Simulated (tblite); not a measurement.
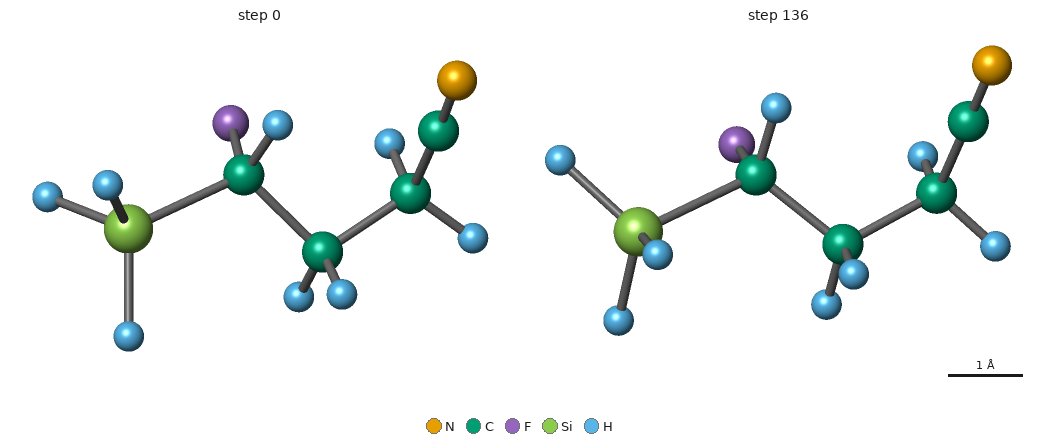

The structure of C₄H₈FNSi before (left) and after (right) a relaxation, at one scale.

A ball-and-stick model, seen from a free direction.

Level of theory: GFN2-xTB geometry optimisation, gas phase in tblite 0.8.0. 

### Summarise the run.

The largest move after the best rigid fit is that of an H atom, 1.04 Å. By element the largest moves are H 1.04 Å, F 0.42 Å, N 0.36 Å, C 0.21 Å, Si 0.13 Å. Among the contacts that change: C–Si 1.846 → 1.924 Å, C–C 1.504 → 1.537 Å, H–Si 1.487 → 1.458 Å, C–C 1.467 → 1.440 Å. Bond angles that change, for instance: C–C–C 104.4° → 112.0°, C–Si–H 114.7° → 107.3°, H–Si–H 105.8° → 112.6°. Among other motions, groups turn about C–Si by about 55°. The energy falls by 0.379 eV in 136 geometry steps.

Time and hardware: the GFN2-xTB geometry optimisation behind this (15 atoms in its input) needed 1.3 s of wall time on one thread of Arm Neoverse N1, with a peak memory of 0.18 GiB. The host was shared, so the time is rough.
